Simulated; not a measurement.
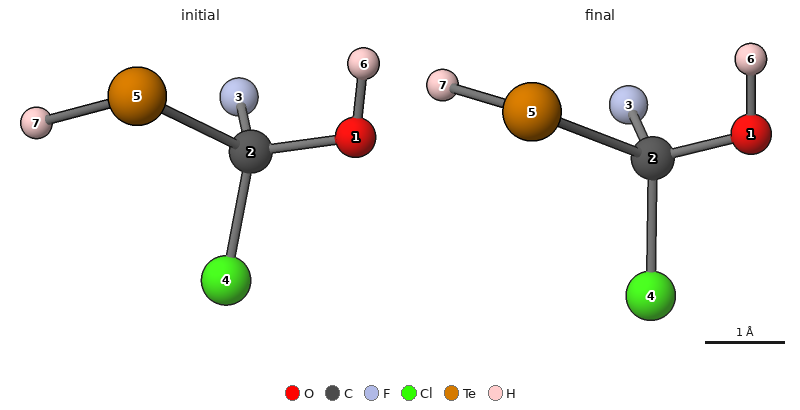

The structure of CH$_{2}$ClFOTe (coarse preliminary run) before (left) and after (right) a relaxation, at one scale.

Style: ball-and-stick. Shown from a free direction.

The start comes from a force field.

All numbers below come from RKS PBE-D4/def2-SVP.

Input
```yaml
crystal:
  periodic: [false, false, false]
  atoms:
    - {symbol: O, position_ang: [0.067300, -0.489800, 1.540400]}
    - {symbol: C, position_ang: [-0.134000, -0.339900, 0.141000]}
    - {symbol: F, position_ang: [0.746000, -1.160300, -0.511700]}
    - {symbol: Cl, position_ang: [-1.703700, -0.822800, -0.309700]}
    - {symbol: Te, position_ang: [0.182500, 1.688300, -0.498000]}
    - {symbol: H, position_ang: [0.960900, -0.188900, 1.723600]}
    - {symbol: H, position_ang: [-0.057700, 1.245300, -2.131300]}
basis:
  gaussian: {orbitals: def2-SVP}
hamiltonian: {xc: pbe, dispersion: d4}
relax: {f_tol: 0.03, max_steps: 200}
```

Command:
```bash
dft run in.yaml --threads 4 --pin off --events-out ev --progress --plain --max-ram 10444MiB
```

> What changed between the two?

Over 10 accepted moves (12 points after the start) the energy falls by 25.0 kJ/mol. The largest force component goes from 1.8 to 0.017 eV/Å. The line search rejected the trial steps at points 8, 11 of the run, counted from 0. The largest move after the best rigid fit is that of H7, 0.49 Å. Largest moves by element: H 0.49 Å, Cl 0.37 Å, Te 0.23 Å, F 0.17 Å, C 0.09 Å, O 0.08 Å. Some distances before and after: C2–Te5 2.150 → 2.258 Å, C2–Cl4 1.703 → 1.785 Å, O1–C2 1.422 → 1.361 Å, Te5–H7 1.709 → 1.680 Å. Among the angles between lasting bonds that change: O1–C2–Cl4 111.2° → 107.4°, Cl4–C2–Te5 108.9° → 112.6°, O1–C2–F3 108.4° → 111.6°. Among other motions, groups turn about C2–Te5 by about 30°. The run took 7.5 s on 4 threads of Intel Xeon 6975P-C, with other jobs on the host.
